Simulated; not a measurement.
# Atomic calculation for Es

Atomic einsteinium (Es) in the configuration [Rn] 5f10 7s2 7p1. Computed at this level: scalar-relativistic Kohn-Sham, BLYP, spin-unpolarised, spherical densities, point nucleus (the in-house radial solver).

### Key numbers

```tsv
quantity	value
outcome	converged
total energy	−33832.1797 hartree
kinetic energy	41336.0051 hartree
electron–nucleus energy	−87050.8669 hartree
Hartree energy	12424.1232 hartree
exchange–correlation energy	−541.441141 hartree
radius at density 0.001 e/bohr³	5.36 bohr
SCF iterations	15
hardware	1 CPU thread, shared host
```

### Input
```
Z 99
configuration [Rn] 5f10 7s2 7p1
relativity scalar-relativistic
functional b88,lyp
spin unpolarised
nucleus point
c 137.035999084
```

Energies in input and log are in hartree, lengths in bohr.

### Output
```
1s      1   2.0000       -5122.66814016
2s      1   2.0000        -985.97811448
2p      1   6.0000        -794.20632249
3s      1   2.0000        -254.82667550
3p      1   6.0000        -202.55947556
3d      1  10.0000        -162.68542017
4s      1   2.0000         -67.80396823
4p      1   6.0000         -50.81011992
4d      1  10.0000         -35.62549740
4f      1  14.0000         -20.16976180
5s      1   2.0000         -15.72759002
5p      1   6.0000         -10.29709246
5d      1  10.0000          -5.12058381
5f      1  10.0000          -0.42104793
6s      1   2.0000          -2.37925818
6p      1   6.0000          -1.10538877
7s      1   2.0000          -0.22334781
7p      1   1.0000          -0.06515951
Etot -33832.17967790795
Ekin 41336.00513624885
Encl -87050.86690125242
Eh 12424.123228351058
Exc -541.441141255443
err 9.249674347130117e-10
it 15
```

### Orbitals

```tsv
orbital	occupation	energy (eV)	⟨r⟩ (bohr)	outer maximum (bohr)
1s	2	−139394.9	0.01216	0.00703
2s	2	−26829.8	0.05104	0.0429
2p	6	−21611.5	0.04873	0.0376
3s	2	−6934.2	0.1320	0.122
3p	6	−5511.9	0.1382	0.127
3d	10	−4426.9	0.1262	0.104
4s	2	−1845.0	0.2837	0.271
4p	6	−1382.6	0.3093	0.294
4d	10	−969.419	0.3197	0.296
4f	14	−548.847	0.3100	0.254
5s	2	−427.970	0.5769	0.552
5p	6	−280.198	0.6544	0.619
5d	10	−139.338	0.7563	0.690
6s	2	−64.743	1.263	1.16
6p	6	−30.079	1.594	1.40
5f	10	−11.457	1.106	0.842
7s	2	−6.078	3.481	2.97
7p	1	−1.773	5.383	4.39
```

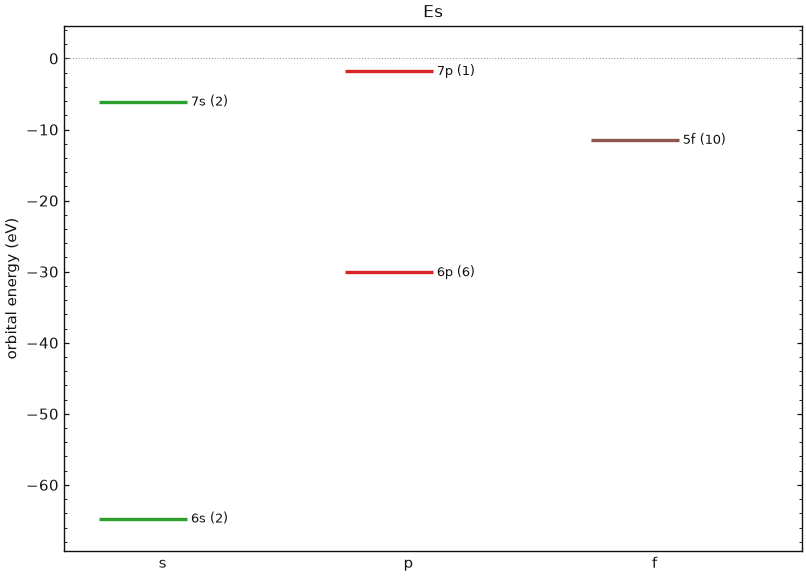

*The outer levels are drawn (occupations in brackets).*

The highest occupied level is 7p at −1.77 eV. The highest 4 occupied levels, from the top down, are 7p (−1.77 eV), 7s (−6.08 eV), 5f (−11.5 eV), 6p (−30.1 eV). The open 5f shell lies under a filled one.

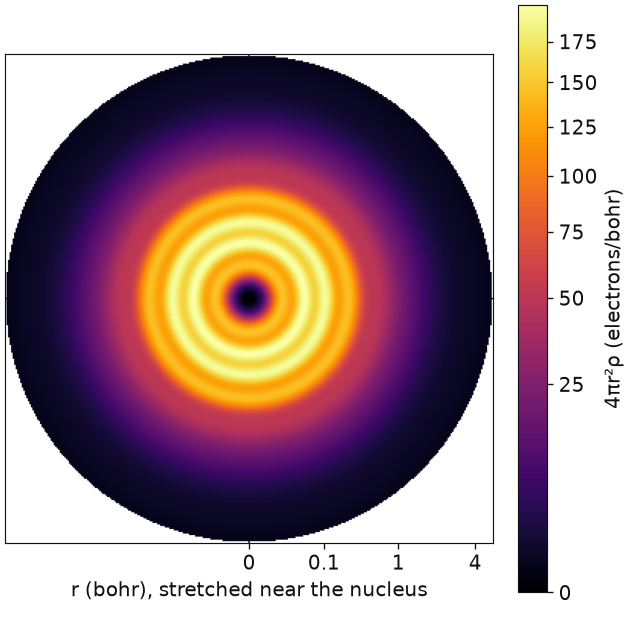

*The radial density 4πr²ρ as a disc about the nucleus, with the radius drawn as r to the power 0.3.*

There are 4 maxima, at r = 0.00730, 0.0379, 0.107 and 0.259 bohr, parted by minima at 0.0154, 0.0669 and 0.186 bohr, inside which lie 1.8, 10.7 and 30.2 electrons. The configuration has 7 principal shells, so not every shell has a maximum of its own.

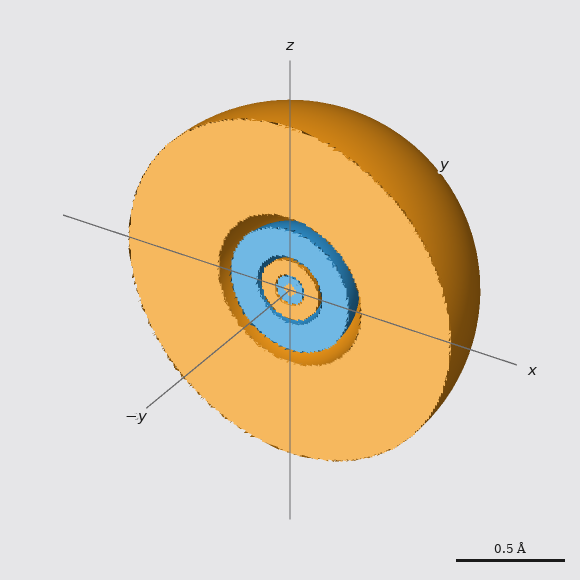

*One occupied orbital is shown. The surface of constant |ψ| that holds about 85 % of the electron is drawn, orange where ψ is positive and blue where it is negative, with the half in front of the xz plane cut away and the cut face painted. The radial function comes from the spherical calculation and is multiplied by a real spherical harmonic; the overall sign is chosen so that the largest lobe of P(r) is positive; at the scalar-relativistic level it is the large component.*

It is 6s. It has no angular node and 5 radial nodes, at r = 0.0133, 0.0560, 0.144, 0.316 and 0.673 bohr; only the outer 3 can be made out at this scale. The outermost maximum of P² lies at 1.16 bohr, ⟨r⟩ = 1.26 bohr, 90 % of the charge lies within 1.79 bohr, and the eigenvalue is −64.7 eV, with 2 electrons in the shell.

The run behind this took 0.27 s of wall time on one thread (processor not recorded).
